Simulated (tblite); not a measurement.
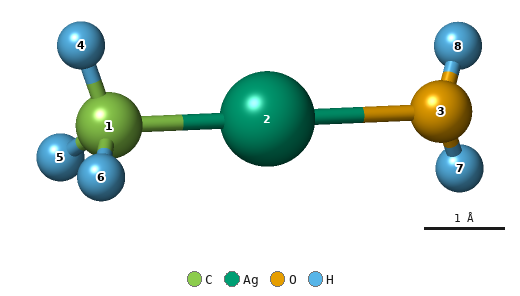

Figure 1. The input geometry (ball-and-stick view, seen at a tilt; atoms are numbered from 1 in the order of the input). Sticks mark near contacts. Bond lengths as drawn: Ag–C 2.06 Å, Ag–O 2.27 Å, C–H 1.09 Å and H–O 0.96 Å.

## Geometry relaxation of CH$_{5}$AgO

CH$_{5}$AgO, computed with GFN2-xTB, R-SCC, ALPB solvent benzaldehyde (tblite 0.8.0).

The geometry comes from this level: PBE0-D4/def2-TZVP.

### The input (calc.py)
```python
# GFN2-xTB geometry optimisation
import json
import numpy as np
from tblite.interface import Calculator
from tblite.interface import symbols_to_numbers
from scipy.optimize import minimize

symbols = list(map(str, np.loadtxt("start.xyz", skiprows=2, usecols=0, dtype=str, ndmin=1)))
numbers = np.array(symbols_to_numbers(symbols))
positions = np.loadtxt("start.xyz", skiprows=2, usecols=(1, 2, 3), ndmin=2) / 0.52917721

tb = Calculator("GFN2-xTB", numbers, positions, charge=0, uhf=0)
tb.set("verbosity", 0)
tb.add("alpb-solvation", "benzaldehyde")
last, frames, energies, grads = [None], [], [], []

def fun(x):
    tb.update(x.reshape(-1, 3))
    last[0] = tb.singlepoint(last[0])
    return float(last[0].get('energy')), last[0].get('gradient').ravel()

def show(x):
    e, g = fun(x)
    frames.append(x.reshape(-1, 3).tolist())
    energies.append(e)
    grads.append(g.reshape(-1, 3).tolist())
    print(f"{len(energies) - 1:4d} {e:16.9f} {np.abs(g).max():12.3e} {np.linalg.norm(g):12.3e}")

print("step      energy/Eh       max grad     grad norm")
show(positions.ravel())
opt = minimize(fun, positions.ravel(), jac=True, method="L-BFGS-B", callback=show, options={"gtol": 0.001, "maxiter": 500})
print("converged:", opt.success, "-", opt.message)
fun(opt.x)
res = last[0]
final = opt.x.reshape(-1, 3)
print("final geometry (angstrom)")
for s, p in zip(symbols, final * 0.529177210903):
    print(f"{s:<2} {p[0]:12.6f} {p[1]:12.6f} {p[2]:12.6f}")
print(f"total energy: {res.get('energy'):.8f} Eh")
eps = np.atleast_2d(res.get("orbital-energies")) * 27.211386
occ = np.atleast_2d(res.get("orbital-occupations"))
filled = occ.sum(axis=0) if eps.shape[0] == 1 else occ[0]
homo = np.nonzero(filled > 0.5)[0].max()
print(f"HOMO {eps[0, homo]:.4f} eV")
if homo + 1 < eps.shape[1]:
    print(f"LUMO {eps[0, homo + 1]:.4f} eV, gap {eps[0, homo + 1] - eps[0, homo]:.4f} eV")
mu = res.get("dipole") * 2.541746
print(f"Dipole moment: {np.linalg.norm(mu):.4f} D, components " + " ".join(f"{c:.4f}" for c in mu))
q = res.get("charges")
print("Charges:", " ".join(f"{s}{i + 1}={c:+.4f}" for i, (s, c) in enumerate(zip(symbols, q))))
out = {k: np.asarray(res.get(k)).tolist() for k in ("energy", "gradient", "charges", "dipole", "orbital-energies", "orbital-occupations")}
out.update(symbols=symbols, positions=(positions * 0.529177210903).tolist(), final=final.tolist(), frames=frames, step_energies=energies, grads=grads, success=bool(opt.success))
json.dump(out, open("results.json", "w"))
```

### File start.xyz
```
8
start geometry
C     -0.982700     1.495400    -0.424800
Ag     0.182000    -0.107000     0.147200
O      1.451400    -1.886900     0.757600
H     -0.451800     2.085500    -1.174000
H     -1.923600     1.139400    -0.847900
H     -1.192200     2.121700     0.444300
H      0.922300    -2.630400     1.061400
H      1.994700    -2.217700     0.036200
```

Hardware: 1 thread of Intel Xeon (Granite Rapids), 192 GiB of memory available, shared host.

Run as:
```bash
python calc.py
```

### What the program printed
```
step      energy/Eh       max grad     grad norm
   0    -12.615774469    7.177e-03    1.772e-02
   1    -12.617159576    9.321e-03    2.131e-02
   2    -12.617749323    1.162e-02    1.927e-02
   3    -12.618110313    3.728e-03    9.280e-03
   4    -12.618352100    4.703e-03    1.024e-02
   5    -12.618921370    7.374e-03    1.598e-02
   6    -12.619538980    6.800e-03    1.326e-02
   7    -12.619629295    7.410e-03    1.608e-02
   8    -12.619870363    4.282e-03    6.151e-03
   9    -12.619950379    3.476e-03    4.584e-03
  10    -12.620091364    3.546e-03    7.563e-03
  11    -12.620209819    4.694e-03    9.652e-03
  12    -12.620334552    5.615e-03    1.249e-02
  13    -12.620472230    3.456e-03    7.411e-03
  14    -12.620507775    1.015e-03    2.540e-03
  15    -12.620528338    1.268e-03    2.268e-03
  16    -12.620544785    1.539e-03    2.372e-03
  17    -12.620557115    1.859e-03    2.754e-03
  18    -12.620570846    7.549e-04    1.619e-03
converged: True - CONVERGENCE: NORM OF PROJECTED GRADIENT <= PGTOL
final geometry (angstrom)
C     -1.033303     1.591326    -0.440157
Ag     0.194394    -0.067773     0.177683
O      1.455577    -2.061044     0.692215
H     -0.556022     2.213624    -1.201726
H     -1.983351     1.263991    -0.874210
H     -1.297096     2.269236     0.377309
H      1.074020    -2.812547     1.152276
H      2.145882    -2.396815     0.116611
total energy: -12.62057085 Eh
HOMO -8.7531 eV
LUMO -3.5750 eV, gap 5.1781 eV
Dipole moment: 7.0432 D, components 3.3642 -6.0965 1.0590
Charges: C1=-0.2135 Ag2=+0.0278 O3=-0.5224 H4=+0.0239 H5=+0.0242 H6=+0.0229 H7=+0.3185 H8=+0.3185
```

### Trajectory as extended XYZ (Å, eV, eV/Å), 19 frames, from step=0 to step=18
```
8
Properties=species:S:1:pos:R:3:forces:R:3 step=0 energy=-343.29271
C    -0.9827    1.4954   -0.4248    0.1288  -0.1976   0.0553
Ag    0.1820   -0.1070    0.1472    0.2470  -0.2935   0.1425
O     1.4514   -1.8869    0.7576    0.1260  -0.3089   0.0065
H    -0.4518    2.0855   -1.1740   -0.2861   0.2692  -0.0432
H    -1.9236    1.1394   -0.8479   -0.1361   0.3691  -0.0685
H    -1.1922    2.1217    0.4443   -0.2166   0.2683  -0.1928
H     0.9223   -2.6304    1.0614    0.0515  -0.0605   0.0678
H     1.9947   -2.2177    0.0362    0.0853  -0.0460   0.0323
8
Properties=species:S:1:pos:R:3:forces:R:3 step=1 energy=-343.33040
C    -0.9722    1.4793   -0.4203   -0.2218   0.3961  -0.0796
Ag    0.2021   -0.1309    0.1588    0.1058  -0.1035   0.0728
O     1.4617   -1.9121    0.7581    0.1133   0.3563   0.2657
H    -0.4751    2.1074   -1.1775   -0.2198  -0.0210   0.1356
H    -1.9347    1.1695   -0.8535    0.1017   0.2009   0.0404
H    -1.2099    2.1436    0.4286   -0.0342  -0.0464  -0.2770
H     0.9265   -2.6353    1.0669   -0.1526  -0.4793   0.1431
H     2.0017   -2.2214    0.0388    0.3077  -0.3031  -0.3010
8
Properties=species:S:1:pos:R:3:forces:R:3 step=2 energy=-343.34645
C    -0.9721    1.4812   -0.4197   -0.2508   0.3282  -0.1265
Ag    0.2215   -0.1531    0.1704   -0.1171   0.1983  -0.0396
O     1.4737   -1.9186    0.7682    0.1500  -0.5976  -0.0925
H    -0.5010    2.1236   -1.1753    0.0060  -0.0303   0.0241
H    -1.9396    1.1999   -0.8563    0.0511  -0.0140   0.0236
H    -1.2247    2.1587    0.4065    0.0162  -0.0205  -0.0026
H     0.9242   -2.6565    1.0764    0.3446   0.1706  -0.1529
H     2.0182   -2.2353    0.0300   -0.2000  -0.0347   0.3664
8
Properties=species:S:1:pos:R:3:forces:R:3 step=3 energy=-343.35627
C    -0.9775    1.4888   -0.4222   -0.0894   0.1061  -0.0487
Ag    0.2196   -0.1498    0.1698   -0.1107   0.1917  -0.0357
O     1.4765   -1.9264    0.7678    0.1267  -0.1793   0.0627
H    -0.5015    2.1225   -1.1742    0.0403   0.0731  -0.0737
H    -1.9380    1.2000   -0.8556   -0.0834  -0.0186  -0.0376
H    -1.2242    2.1578    0.4055   -0.0341   0.0874   0.0838
H     0.9292   -2.6557    1.0744    0.1462  -0.1027  -0.0414
H     2.0161   -2.2372    0.0346    0.0045  -0.1577   0.0906
8
Properties=species:S:1:pos:R:3:forces:R:3 step=4 energy=-343.36285
C    -0.9825    1.4956   -0.4247   -0.0083   0.0162  -0.0023
Ag    0.2186   -0.1465    0.1703   -0.1016   0.1801  -0.0312
O     1.4827   -1.9358    0.7705    0.1029   0.0510   0.1280
H    -0.5043    2.1260   -1.1751    0.0554   0.1104  -0.1113
H    -1.9399    1.2038   -0.8566   -0.1447  -0.0265  -0.0655
H    -1.2268    2.1614    0.4039   -0.0504   0.1214   0.1119
H     0.9350   -2.6607    1.0736    0.0341  -0.2419   0.0242
H     2.0174   -2.2439    0.0381    0.1126  -0.2108  -0.0539
8
Properties=species:S:1:pos:R:3:forces:R:3 step=5 energy=-343.37834
C    -0.9959    1.5147   -0.4310    0.1014  -0.1110   0.0585
Ag    0.2156   -0.1355    0.1720   -0.0710   0.1387  -0.0169
O     1.5031   -1.9613    0.7814    0.0293   0.3352   0.1799
H    -0.5133    2.1398   -1.1802    0.0605   0.1404  -0.1371
H    -1.9493    1.2166   -0.8611   -0.1933  -0.0278  -0.0870
H    -1.2368    2.1760    0.4000   -0.0653   0.1472   0.1232
H     0.9516   -2.6819    1.0732   -0.1138  -0.3792   0.1178
H     2.0251   -2.2683    0.0457    0.2523  -0.2435  -0.2385
8
Properties=species:S:1:pos:R:3:forces:R:3 step=6 energy=-343.39515
C    -1.0118    1.5381   -0.4382    0.0913  -0.1022   0.0517
Ag    0.2106   -0.1179    0.1746   -0.0252   0.0728   0.0030
O     1.5305   -1.9944    0.7975   -0.0063   0.3497   0.0458
H    -0.5256    2.1623   -1.1896    0.0107   0.0831  -0.0649
H    -1.9662    1.2348   -0.8692   -0.0990   0.0042  -0.0436
H    -1.2524    2.1996    0.3961   -0.0463   0.0882   0.0405
H     0.9741   -2.7166    1.0754   -0.1543  -0.3421   0.1587
H     2.0409   -2.3058    0.0533    0.2291  -0.1537  -0.1912
8
Properties=species:S:1:pos:R:3:forces:R:3 step=7 energy=-343.39761
C    -1.0157    1.5435   -0.4401    0.1039  -0.0778   0.0736
Ag    0.2099   -0.1127    0.1761   -0.0176   0.0582   0.0038
O     1.5380   -2.0025    0.7952   -0.3632   0.1861   0.3389
H    -0.5312    2.1689   -1.1911    0.0278   0.0783  -0.0739
H    -1.9695    1.2418   -0.8707   -0.1235  -0.0208  -0.0554
H    -1.2576    2.2068    0.3927   -0.0381   0.0756   0.0471
H     0.9789   -2.7302    1.0801    0.0554  -0.0645   0.0470
H     2.0473   -2.3156    0.0577    0.3554  -0.2351  -0.3811
8
Properties=species:S:1:pos:R:3:forces:R:3 step=8 energy=-343.40417
C    -1.0245    1.5572   -0.4439    0.0480  -0.0220   0.0390
Ag    0.2076   -0.1011    0.1787   -0.0042   0.0330   0.0072
O     1.5516   -2.0232    0.8048   -0.2202   0.0286   0.0181
H    -0.5410    2.1850   -1.1971    0.0057   0.0213  -0.0176
H    -1.9810    1.2556   -0.8761   -0.0355  -0.0133  -0.0149
H    -1.2691    2.2238    0.3884   -0.0138   0.0225   0.0022
H     0.9939   -2.7554    1.0847    0.0693   0.0016   0.0485
H     2.0627   -2.3420    0.0604    0.1507  -0.0717  -0.0825
8
Properties=species:S:1:pos:R:3:forces:R:3 step=9 energy=-343.40634
C    -1.0265    1.5613   -0.4444   -0.0029   0.0168   0.0041
Ag    0.2063   -0.0952    0.1799    0.0068   0.0111   0.0099
O     1.5515   -2.0297    0.8031   -0.1787  -0.0308  -0.0649
H    -0.5447    2.1906   -1.1990    0.0010  -0.0032   0.0045
H    -1.9847    1.2602   -0.8778    0.0118  -0.0114   0.0067
H    -1.2734    2.2300    0.3864   -0.0038   0.0054  -0.0053
H     1.0003   -2.7655    1.0894    0.0945   0.0401   0.0259
H     2.0713   -2.3516    0.0624    0.0713  -0.0281   0.0191
8
Properties=species:S:1:pos:R:3:forces:R:3 step=10 energy=-343.41018
C    -1.0297    1.5677   -0.4452   -0.0548   0.0888  -0.0210
Ag    0.2036   -0.0829    0.1819    0.0284  -0.0365   0.0137
O     1.5423   -2.0386    0.7916   -0.0910  -0.1393  -0.1736
H    -0.5501    2.1990   -1.2013   -0.0027  -0.0303   0.0251
H    -1.9890    1.2664   -0.8795    0.0467  -0.0163   0.0215
H    -1.2803    2.2401    0.3829    0.0090  -0.0195  -0.0182
H     1.0135   -2.7836    1.1012    0.1416   0.1128  -0.0299
H     2.0899   -2.3681    0.0683   -0.0771   0.0401   0.1823
8
Properties=species:S:1:pos:R:3:forces:R:3 step=11 energy=-343.41340
C    -1.0312    1.5729   -0.4447   -0.0935   0.0765  -0.0602
Ag    0.2022   -0.0746    0.1837    0.0340  -0.0600   0.0102
O     1.5280   -2.0425    0.7758   -0.0256  -0.1965  -0.1971
H    -0.5530    2.2035   -1.2024   -0.0002  -0.0302   0.0265
H    -1.9908    1.2687   -0.8801    0.0818  -0.0092   0.0381
H    -1.2845    2.2462    0.3805    0.0048  -0.0031   0.0020
H     1.0254   -2.7952    1.1114    0.1508   0.1478  -0.0609
H     2.1040   -2.3789    0.0757   -0.1521   0.0747   0.2414
8
Properties=species:S:1:pos:R:3:forces:R:3 step=12 energy=-343.41680
C    -1.0351    1.5759   -0.4469    0.0597   0.2887   0.1425
Ag    0.2041   -0.0698    0.1874    0.0004  -0.0366  -0.0147
O     1.5015   -2.0473    0.7475    0.0813  -0.2335  -0.1886
H    -0.5571    2.2104   -1.2038   -0.0140  -0.0708   0.0450
H    -1.9887    1.2723   -0.8787   -0.0840  -0.0692  -0.0432
H    -1.2918    2.2582    0.3791    0.0508  -0.1356  -0.1259
H     1.0450   -2.8078    1.1259    0.1069   0.1436  -0.0609
H     2.1222   -2.3919    0.0896   -0.2012   0.1134   0.2458
8
Properties=species:S:1:pos:R:3:forces:R:3 step=13 energy=-343.42054
C    -1.0313    1.5822   -0.4413   -0.1248  -0.0174  -0.1102
Ag    0.2061   -0.0712    0.1886   -0.0318   0.0018  -0.0324
O     1.4821   -2.0468    0.7264    0.0561  -0.1777  -0.0878
H    -0.5573    2.2099   -1.2031    0.0160  -0.0185   0.0217
H    -1.9898    1.2687   -0.8790    0.1346   0.0025   0.0669
H    -1.2927    2.2585    0.3760    0.0001   0.0298   0.0469
H     1.0554   -2.8082    1.1329    0.0530   0.1015  -0.0287
H     2.1277   -2.3931    0.0995   -0.1032   0.0779   0.1236
8
Properties=species:S:1:pos:R:3:forces:R:3 step=14 energy=-343.42151
C    -1.0315    1.5808   -0.4417   -0.0390   0.0068  -0.0323
Ag    0.2069   -0.0749    0.1879   -0.0455   0.0240  -0.0376
O     1.4802   -2.0464    0.7243   -0.0004   0.0298  -0.0257
H    -0.5560    2.2082   -1.2024    0.0140  -0.0130   0.0128
H    -1.9868    1.2669   -0.8776    0.0522  -0.0148   0.0279
H    -1.2917    2.2576    0.3771    0.0049   0.0074   0.0192
H     1.0549   -2.8033    1.1318   -0.0161  -0.0379   0.0393
H     2.1242   -2.3890    0.1006    0.0299  -0.0024  -0.0036
8
Properties=species:S:1:pos:R:3:forces:R:3 step=15 energy=-343.42207
C    -1.0329    1.5832   -0.4420    0.0169   0.0174   0.0190
Ag    0.2065   -0.0729    0.1881   -0.0522   0.0290  -0.0423
O     1.4704   -2.0483    0.7130    0.0051  -0.0652  -0.0088
H    -0.5569    2.2097   -1.2023    0.0165  -0.0047   0.0013
H    -1.9854    1.2670   -0.8767   -0.0050  -0.0274   0.0008
H    -1.2937    2.2609    0.3765    0.0063  -0.0022   0.0079
H     1.0617   -2.8071    1.1374    0.0044   0.0299   0.0123
H     2.1303   -2.3926    0.1060    0.0079   0.0232   0.0098
8
Properties=species:S:1:pos:R:3:forces:R:3 step=16 energy=-343.42252
C    -1.0343    1.5871   -0.4419    0.0191   0.0150   0.0226
Ag    0.2042   -0.0688    0.1874   -0.0413   0.0120  -0.0375
O     1.4634   -2.0540    0.7035    0.0131  -0.0791  -0.0070
H    -0.5580    2.2125   -1.2029    0.0121  -0.0019   0.0015
H    -1.9856    1.2675   -0.8765   -0.0081  -0.0203  -0.0007
H    -1.2963    2.2653    0.3758    0.0060  -0.0040   0.0019
H     1.0693   -2.8121    1.1432    0.0027   0.0444   0.0061
H     2.1374   -2.3975    0.1114   -0.0037   0.0340   0.0130
8
Properties=species:S:1:pos:R:3:forces:R:3 step=17 energy=-343.42285
C    -1.0318    1.5853   -0.4399    0.0292   0.0010   0.0155
Ag    0.2011   -0.0709    0.1832   -0.0266  -0.0013  -0.0271
O     1.4550   -2.0506    0.6958    0.0076  -0.0956   0.0134
H    -0.5542    2.2088   -1.2013    0.0029   0.0092  -0.0021
H    -1.9816    1.2619   -0.8742   -0.0236  -0.0045  -0.0080
H    -1.2938    2.2627    0.3777   -0.0027   0.0100   0.0060
H     1.0673   -2.8064    1.1467    0.0331   0.0633  -0.0258
H     2.1381   -2.3908    0.1119   -0.0199   0.0179   0.0282
8
Properties=species:S:1:pos:R:3:forces:R:3 step=18 energy=-343.42323
C    -1.0333    1.5913   -0.4402   -0.0241  -0.0059   0.0267
Ag    0.1944   -0.0678    0.1777    0.0070  -0.0388  -0.0076
O     1.4556   -2.0610    0.6922   -0.0312   0.0232   0.0162
H    -0.5560    2.2136   -1.2017    0.0056   0.0205  -0.0152
H    -1.9833    1.2640   -0.8742    0.0041   0.0172   0.0010
H    -1.2971    2.2692    0.3773    0.0065  -0.0079  -0.0120
H     1.0740   -2.8125    1.1523    0.0195   0.0082  -0.0096
H     2.1459   -2.3968    0.1166    0.0126  -0.0165   0.0004
```

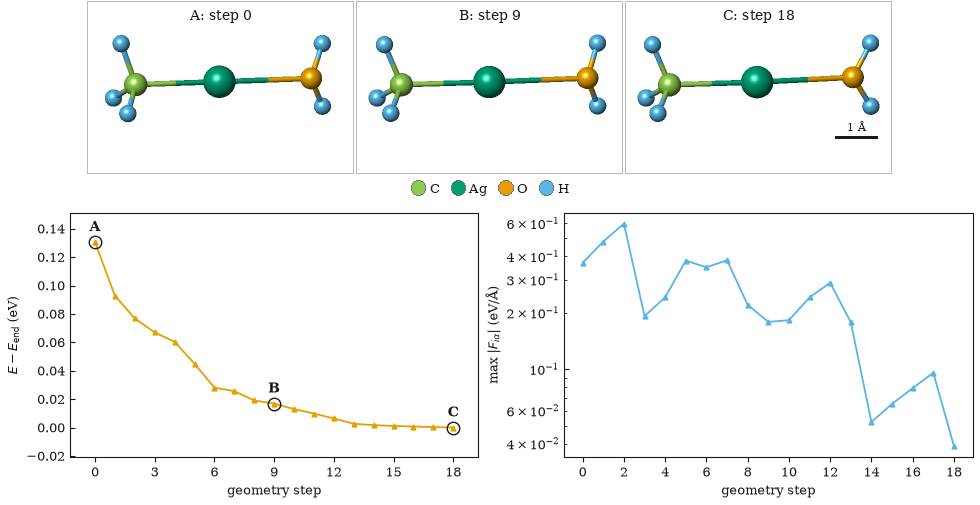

Figure 2. Frames of the relaxation (ball-and-stick view, seen at a tilt) above the curves, on which the letters mark them (steps are counted from 0).

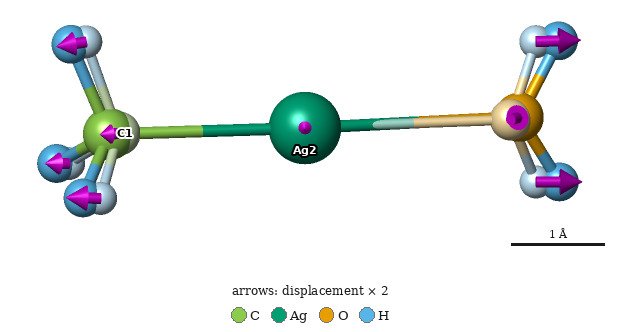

Figure 3. Start (faint) and end (solid) with the displacements as pink arrows, magnified 2 times (ball-and-stick view, seen at a tilt). The two geometries are laid on each other by the best rigid fit. The energy falls by 0.131 eV in 18 geometry steps. The largest force component goes from 0.37 to 0.039 eV/Å. The atom that moves furthest after the best rigid fit is H7 (0.25 Å). By element the largest moves are H 0.25 Å, O 0.19 Å, C 0.11 Å, Ag 0.05 Å. Among the contacts that change: Ag2–O3 2.270 → 2.414 Å, C1–Ag2 2.062 → 2.154 Å. Among the angles that change: Ag2–O3–H7 112.5° → 122.7°, Ag2–O3–H8 112.6° → 122.5°, C1–Ag2–O3 179.3° → 174.1°. (Atoms are counted from 1 in the order of the input.)

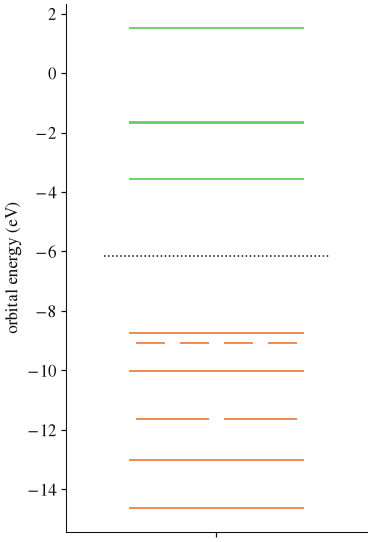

Figure 4. Orbital energies near the frontier; the dotted line parts filled from empty levels, and levels within 0.02 eV of each other stand side by side. Highest filled −8.75 eV, lowest empty −3.57 eV, 5.18 eV apart.

### Summary

| quantity | value |
| --- | --- |
| outcome | converged |
| total energy | −12.620571 hartree |
| basis functions | 22 |
| largest force | 0.042 eV/Å |
| HOMO | −8.75 eV |
| LUMO | −3.57 eV |
| dipole moment | 7.04 D |
| peak memory | 0.11 GiB |

The tblite run behind this (8 atoms in its input) took 0.46 s of wall time on one thread of Intel Xeon 6975P-C (Granite Rapids). The machine was shared, so the time is rough.
